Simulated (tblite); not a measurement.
# Geometry relaxation of C3H5F3GeS

- system: C3H5F3GeS
- method: GFN2-xTB geometry optimisation, gas phase (tblite 0.8.0)

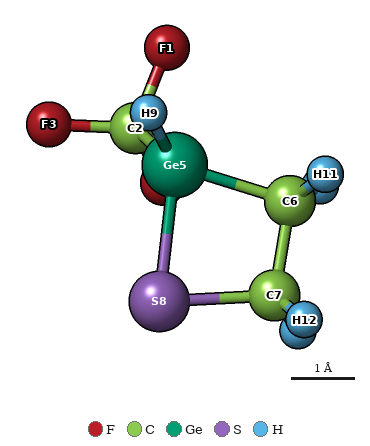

Fig. 1: The starting structure (ball-and-stick view, seen at a tilt; atoms are numbered from 1 in the order of the input). Sticks mark near contacts.

The input
```
{"job": {"xc": "GFN2-xTB", "basis": "xTB", "kind": "relax"}, "charge": 0, "multiplicity": 1}
F      2.887500    -0.469200     0.085300
C      1.952200     0.107800    -0.780200
F      2.565800     1.123600    -1.474400
F      1.492800    -0.847400    -1.659900
Ge     0.467900     0.812200     0.267800
C     -0.727300    -0.566900     0.869600
C     -1.903800    -0.238300    -0.052900
S     -1.282100     1.206400    -1.001900
H      0.775200     1.924200     1.296300
H     -0.308900    -1.576500     0.675800
H     -0.983700    -0.425400     1.941000
H     -2.809000     0.037300     0.537700
H     -2.131100    -1.087400    -0.722000
```

The first line tells a small driver script what to run in tblite; the rest is the geometry in Å.

Machine: 1 CPU thread, shared host.

Run as:
```bash
OMP_NUM_THREADS=1 python <driver script> task.json out
```

Output
```
step      E/eV     max force
  0    -770.95995    1.843
  1    -771.15708    0.936
  2    -771.23814    0.824
  3    -771.28080    0.582
  4    -771.31913    0.351
  5    -771.33099    0.400
  6    -771.34566    0.370
  7    -771.35350    0.224
  8    -771.35960    0.189
  9    -771.36360    0.182
 10    -771.36779    0.210
 11    -771.37194    0.181
 12    -771.37511    0.138
 13    -771.37668    0.087
 14    -771.37750    0.088
 15    -771.37830    0.081
 16    -771.37925    0.090
 17    -771.38028    0.081
 18    -771.38143    0.086
 19    -771.38278    0.113
 20    -771.38414    0.106
 21    -771.38504    0.075
 22    -771.38541    0.045
 23    -771.38557    0.036
 24    -771.38573    0.037
 25    -771.38592    0.060
 26    -771.38614    0.067
 27    -771.38634    0.050
 28    -771.38651    0.037
 29    -771.38665    0.041
 30    -771.38680    0.041
 31    -771.38697    0.049
 32    -771.38719    0.043
 33    -771.38742    0.056
 34    -771.38764    0.047
 35    -771.38782    0.043
 36    -771.38797    0.041
 37    -771.38807    0.023
 38    -771.38813    0.017
 39    -771.38818    0.021
 40    -771.38824    0.025
 41    -771.38832    0.026
 42    -771.38838    0.021
 43    -771.38840    0.011
 44    -771.38842    0.009
 45    -771.38844    0.014
 46    -771.38847    0.020
 47    -771.38853    0.026
 48    -771.38859    0.024
 49    -771.38867    0.027
 50    -771.38879    0.035
 51    -771.38894    0.042
 52    -771.38908    0.038
 53    -771.38917    0.021
 54    -771.38921    0.016
 55    -771.38923    0.014
 56    -771.38926    0.013
 57    -771.38928    0.011
 58    -771.38930    0.012
 59    -771.38932    0.011
 60    -771.38933    0.008
 61    -771.38934    0.007
 62    -771.38934    0.008
 63    -771.38936    0.011
 64    -771.38937    0.014
 65    -771.38940    0.015
 66    -771.38942    0.013
 67    -771.38945    0.018
 68    -771.38949    0.024
 69    -771.38956    0.031
 70    -771.38964    0.036
 71    -771.38974    0.037
 72    -771.38988    0.035
 73    -771.39011    0.048
 74    -771.39050    0.065
 75    -771.39098    0.074
 76    -771.39136    0.070
 77    -771.39091    0.118
 78    -771.39179    0.048
 79    -771.39192    0.041
 80    -771.39244    0.050
 81    -771.39282    0.043
 82    -771.39300    0.117
 83    -771.39373    0.042
 84    -771.39406    0.043
 85    -771.39420    0.080
 86    -771.39451    0.027
 87    -771.39464    0.026
 88    -771.39476    0.022
 89    -771.39478    0.013
 90    -771.39480    0.011
 91    -771.39481    0.010
 92    -771.39482    0.008
 93    -771.39484    0.007
 94    -771.39484    0.005
 95    -771.39484    0.002
```

Trajectory as extended XYZ (Å, eV, eV/Å), 12 frames, from step=0 to step=95
```
13
Properties=species:S:1:pos:R:3:forces:R:3 step=0 energy=-770.95995
F     2.8875   -0.4692    0.0853   -0.8740   0.5280  -1.5340
C     1.9522    0.1078   -0.7802    1.4430  -0.3610  -0.4830
F     2.5658    1.1236   -1.4744   -0.2370  -1.4380   0.4760
F     1.4928   -0.8474   -1.6599    0.9940   1.0240   0.9530
Ge    0.4679    0.8122    0.2678   -0.6730   1.4400   0.5970
C    -0.7273   -0.5669    0.8696   -0.1000  -1.0620   0.9470
C    -1.9038   -0.2383   -0.0529   -0.5380  -0.4720   0.4610
S    -1.2821    1.2064   -1.0019   -0.4130   0.2830  -0.4800
H     0.7752    1.9242    1.2963    0.3360  -0.1890  -0.3220
H    -0.3089   -1.5765    0.6758   -0.4750   0.3330   0.4160
H    -0.9837   -0.4254    1.9410    0.0380  -0.5350  -0.5720
H    -2.8090    0.0373    0.5377    0.5560  -0.1440  -0.6550
H    -2.1311   -1.0874   -0.7220   -0.0570   0.5930   0.1970
13
Properties=species:S:1:pos:R:3:forces:R:3 step=8 energy=-771.35960
F     2.9084   -0.4581    0.0118   -0.0250   0.0930  -0.0330
C     1.9983    0.1384   -0.7763   -0.0360   0.0410   0.0320
F     2.6393    1.0626   -1.5022    0.0500  -0.0720   0.0050
F     1.5498   -0.8064   -1.6221    0.0570   0.0750   0.0260
Ge    0.4055    0.8938    0.2743    0.1160  -0.0500   0.0760
C    -0.7456   -0.5950    0.9101   -0.1380  -0.0320  -0.0260
C    -1.9159   -0.2565   -0.0356   -0.0430  -0.1000   0.1060
S    -1.3642    1.2102   -1.0232    0.0900   0.0290   0.0850
H     0.8661    1.9654    1.2805    0.0680  -0.0300  -0.1740
H    -0.3500   -1.5980    0.7362   -0.0150   0.0890  -0.0620
H    -1.0280   -0.5354    1.9621   -0.0670   0.0170  -0.0820
H    -2.8154    0.0368    0.4992   -0.0470  -0.0610   0.0010
H    -2.1526   -1.0572   -0.7324   -0.0110   0.0020   0.0470
13
Properties=species:S:1:pos:R:3:forces:R:3 step=17 energy=-771.38028
F     2.9192   -0.4328    0.0243    0.0040   0.0340  -0.0170
C     2.0117    0.1525   -0.7765   -0.0610  -0.0120   0.0260
F     2.6630    1.0660   -1.5063   -0.0320  -0.0120   0.0560
F     1.5742   -0.7978   -1.6206    0.0560  -0.0170  -0.0140
Ge    0.4122    0.8740    0.2889    0.0650   0.0000  -0.0480
C    -0.7722   -0.6058    0.9188   -0.0280   0.0300  -0.0470
C    -1.9348   -0.2601   -0.0263   -0.0270  -0.0430   0.0300
S    -1.3666    1.2200   -0.9868   -0.0150  -0.0030   0.0310
H     0.9347    1.9803    1.2101    0.0160  -0.0020  -0.0190
H    -0.3649   -1.5980    0.7171   -0.0380   0.0300   0.0550
H    -1.0692   -0.5506    1.9655    0.0400  -0.0400  -0.0410
H    -2.8460    0.0110    0.5006   -0.0050   0.0270   0.0250
H    -2.1658   -1.0582   -0.7267    0.0260   0.0080  -0.0380
13
Properties=species:S:1:pos:R:3:forces:R:3 step=25 energy=-771.38592
F     2.9246   -0.4160    0.0382   -0.0040   0.0130  -0.0070
C     2.0082    0.1402   -0.7736   -0.0060   0.0090   0.0010
F     2.6407    1.0853   -1.4819    0.0070  -0.0090  -0.0030
F     1.6229   -0.8170   -1.6325    0.0250   0.0040   0.0040
Ge    0.4101    0.8641    0.2796    0.0390  -0.0170  -0.0420
C    -0.7800   -0.6069    0.9160   -0.0290  -0.0130   0.0030
C    -1.9467   -0.2582   -0.0218    0.0020  -0.0210   0.0230
S    -1.3849    1.2353   -0.9642   -0.0120   0.0150  -0.0040
H     0.9739    1.9777    1.1640   -0.0090  -0.0100   0.0180
H    -0.3833   -1.6036    0.7209    0.0050   0.0050   0.0000
H    -1.0655   -0.5557    1.9645   -0.0090   0.0120   0.0100
H    -2.8588    0.0026    0.5100    0.0030  -0.0030  -0.0070
H    -2.1653   -1.0474   -0.7370   -0.0110   0.0140   0.0050
13
Properties=species:S:1:pos:R:3:forces:R:3 step=34 energy=-771.38764
F     2.9330   -0.3943    0.0462    0.0060   0.0090  -0.0050
C     2.0217    0.1401   -0.7859   -0.0070   0.0090   0.0150
F     2.6504    1.0918   -1.4885   -0.0040  -0.0120  -0.0040
F     1.6691   -0.8290   -1.6439    0.0020   0.0210   0.0080
Ge    0.4108    0.8511    0.2615    0.0110  -0.0210  -0.0080
C    -0.7861   -0.6066    0.9170   -0.0380  -0.0210  -0.0190
C    -1.9568   -0.2574   -0.0153   -0.0120   0.0060  -0.0030
S    -1.4026    1.2435   -0.9493    0.0080   0.0250  -0.0310
H     0.9715    1.9493    1.1651    0.0080   0.0060   0.0060
H    -0.3992   -1.6081    0.7290   -0.0100  -0.0150   0.0150
H    -1.0684   -0.5396    1.9662    0.0240   0.0040  -0.0060
H    -2.8691   -0.0013    0.5178    0.0000  -0.0050   0.0140
H    -2.1786   -1.0390   -0.7378    0.0110  -0.0060   0.0160
13
Properties=species:S:1:pos:R:3:forces:R:3 step=43 energy=-771.38840
F     2.9430   -0.3785    0.0490    0.0060   0.0040  -0.0070
C     2.0305    0.1447   -0.7888   -0.0020  -0.0020  -0.0010
F     2.6545    1.0970   -1.4940   -0.0050   0.0020   0.0010
F     1.6876   -0.8297   -1.6441    0.0060  -0.0030  -0.0010
Ge    0.4117    0.8403    0.2527    0.0020  -0.0050   0.0070
C    -0.7911   -0.6110    0.9134   -0.0110  -0.0030   0.0010
C    -1.9638   -0.2549   -0.0132    0.0000  -0.0030  -0.0020
S    -1.4061    1.2453   -0.9491    0.0020  -0.0020  -0.0030
H     0.9715    1.9317    1.1663    0.0000   0.0040   0.0040
H    -0.4204   -1.6206    0.7367    0.0020   0.0040  -0.0010
H    -1.0608   -0.5271    1.9646   -0.0040  -0.0020   0.0020
H    -2.8743   -0.0006    0.5241    0.0080   0.0080   0.0000
H    -2.1866   -1.0362   -0.7352   -0.0040  -0.0030   0.0010
13
Properties=species:S:1:pos:R:3:forces:R:3 step=51 energy=-771.38894
F     2.9701   -0.3585    0.0379   -0.0010   0.0020   0.0040
C     2.0390    0.1467   -0.7897    0.0060  -0.0070  -0.0040
F     2.6383    1.1110   -1.5007   -0.0090   0.0030  -0.0020
F     1.7066   -0.8337   -1.6422    0.0030  -0.0010   0.0020
Ge    0.4151    0.8242    0.2565    0.0180   0.0170   0.0040
C    -0.7996   -0.6178    0.9162   -0.0240  -0.0030  -0.0130
C    -1.9684   -0.2532   -0.0143    0.0090  -0.0080   0.0310
S    -1.3913    1.2334   -0.9595    0.0010   0.0000  -0.0150
H     0.9690    1.9188    1.1724   -0.0040  -0.0090  -0.0040
H    -0.4355   -1.6307    0.7430   -0.0090   0.0150   0.0030
H    -1.0693   -0.5257    1.9675   -0.0040  -0.0180  -0.0250
H    -2.8714    0.0229    0.5254    0.0030  -0.0140  -0.0140
H    -2.2070   -1.0370   -0.7303    0.0110   0.0240   0.0330
13
Properties=species:S:1:pos:R:3:forces:R:3 step=60 energy=-771.38933
F     2.9903   -0.3415    0.0312   -0.0010   0.0010   0.0060
C     2.0456    0.1469   -0.7904    0.0010  -0.0010   0.0020
F     2.6239    1.1215   -1.5059   -0.0030  -0.0030  -0.0050
F     1.7238   -0.8389   -1.6402    0.0020   0.0010   0.0030
Ge    0.4185    0.8138    0.2580    0.0020   0.0040   0.0010
C    -0.8064   -0.6205    0.9181   -0.0060  -0.0040  -0.0040
C    -1.9716   -0.2487   -0.0113   -0.0010  -0.0050   0.0040
S    -1.3801    1.2237   -0.9701   -0.0020   0.0010   0.0020
H     0.9687    1.9079    1.1754    0.0010   0.0010   0.0000
H    -0.4491   -1.6350    0.7429    0.0030   0.0020  -0.0030
H    -1.0777   -0.5318    1.9687    0.0060  -0.0020  -0.0040
H    -2.8722    0.0378    0.5264    0.0020   0.0040  -0.0030
H    -2.2181   -1.0348   -0.7205   -0.0040   0.0010   0.0020
13
Properties=species:S:1:pos:R:3:forces:R:3 step=69 energy=-771.38956
F     2.9995   -0.3202    0.0374    0.0030   0.0020   0.0030
C     2.0483    0.1484   -0.7885    0.0000  -0.0040   0.0020
F     2.6147    1.1202   -1.5169    0.0010  -0.0020  -0.0030
F     1.7356   -0.8508   -1.6260    0.0000   0.0020   0.0060
Ge    0.4185    0.8106    0.2576    0.0030   0.0180  -0.0060
C    -0.8071   -0.6240    0.9135   -0.0230  -0.0090  -0.0050
C    -1.9760   -0.2443   -0.0092    0.0020  -0.0170   0.0120
S    -1.3767    1.2182   -0.9770    0.0080   0.0070  -0.0060
H     0.9679    1.9020    1.1802   -0.0060  -0.0030  -0.0080
H    -0.4505   -1.6369    0.7264   -0.0020   0.0050  -0.0010
H    -1.0710   -0.5454    1.9667   -0.0080  -0.0020  -0.0070
H    -2.8722    0.0557    0.5291    0.0210  -0.0070   0.0210
H    -2.2354   -1.0331   -0.7110    0.0010   0.0120  -0.0070
13
Properties=species:S:1:pos:R:3:forces:R:3 step=77 energy=-771.39091
F     3.0403   -0.1857    0.0880    0.0820  -0.0040   0.0240
C     2.0632    0.1567   -0.7663   -0.0820   0.0320   0.0250
F     2.5685    1.0827   -1.5894    0.0530   0.0520  -0.0150
F     1.7947   -0.9266   -1.5054   -0.0150  -0.1060  -0.0500
Ge    0.4128    0.8054    0.2474    0.0010   0.0460   0.0030
C    -0.8032   -0.6492    0.8699   -0.0240  -0.0090  -0.0150
C    -1.9958   -0.2178    0.0040    0.0320  -0.0150   0.0290
S    -1.3678    1.1906   -1.0190    0.0320   0.0600   0.0000
H     0.9503    1.8870    1.1917   -0.0330   0.0050  -0.0170
H    -0.4446   -1.6417    0.6026    0.0140  -0.0530  -0.0190
H    -1.0465   -0.6489    1.9294    0.0100  -0.0020   0.0410
H    -2.8295    0.1413    0.6000   -0.0550   0.0260  -0.0100
H    -2.3470   -0.9933   -0.6705   -0.0150  -0.0330   0.0030
13
Properties=species:S:1:pos:R:3:forces:R:3 step=86 energy=-771.39451
F     3.1188    0.0064    0.1170   -0.0070   0.0020  -0.0100
C     2.0977    0.1621   -0.7428   -0.0070   0.0010   0.0140
F     2.5059    1.0332   -1.6741    0.0160  -0.0030  -0.0150
F     1.9165   -1.0194   -1.3515    0.0040   0.0040  -0.0010
Ge    0.4089    0.7751    0.2332    0.0210   0.0010   0.0040
C    -0.8125   -0.6938    0.8190   -0.0070   0.0230  -0.0010
C    -2.0241   -0.1785    0.0312    0.0000  -0.0050  -0.0090
S    -1.3530    1.1620   -1.0577    0.0160   0.0090   0.0150
H     0.8984    1.8635    1.1961   -0.0150   0.0000  -0.0110
H    -0.4762   -1.6638    0.4507   -0.0060   0.0020   0.0070
H    -1.0150   -0.7775    1.8844    0.0080  -0.0240   0.0100
H    -2.7804    0.2633    0.6749   -0.0140   0.0030   0.0010
H    -2.4895   -0.9320   -0.5982   -0.0100  -0.0130  -0.0040
13
Properties=species:S:1:pos:R:3:forces:R:3 step=95 energy=-771.39484
F     3.1225    0.0225    0.1209    0.0010   0.0000  -0.0010
C     2.1015    0.1632   -0.7413    0.0000  -0.0010   0.0010
F     2.5081    1.0220   -1.6845   -0.0010   0.0000   0.0000
F     1.9250   -1.0270   -1.3347    0.0000  -0.0010   0.0010
Ge    0.4096    0.7737    0.2323    0.0020   0.0010  -0.0010
C    -0.8131   -0.6964    0.8144    0.0020   0.0010   0.0000
C    -2.0271   -0.1748    0.0345    0.0000   0.0010  -0.0010
S    -1.3531    1.1641   -1.0551   -0.0020   0.0000   0.0010
H     0.8887    1.8672    1.1925    0.0010   0.0020   0.0010
H    -0.4782   -1.6621    0.4338   -0.0010  -0.0020  -0.0010
H    -1.0095   -0.7962    1.8798   -0.0010   0.0000   0.0020
H    -2.7785    0.2704    0.6822    0.0000   0.0000   0.0000
H    -2.5003   -0.9261   -0.5925    0.0000  -0.0010  -0.0020
```

Results in brief

- outcome: converged
- total energy: −771.3948 eV
- wall time: 1.1 s
- peak memory: 0.18 GiB

Hardware used: one thread of Arm Neoverse N1. The machine was shared with other jobs.
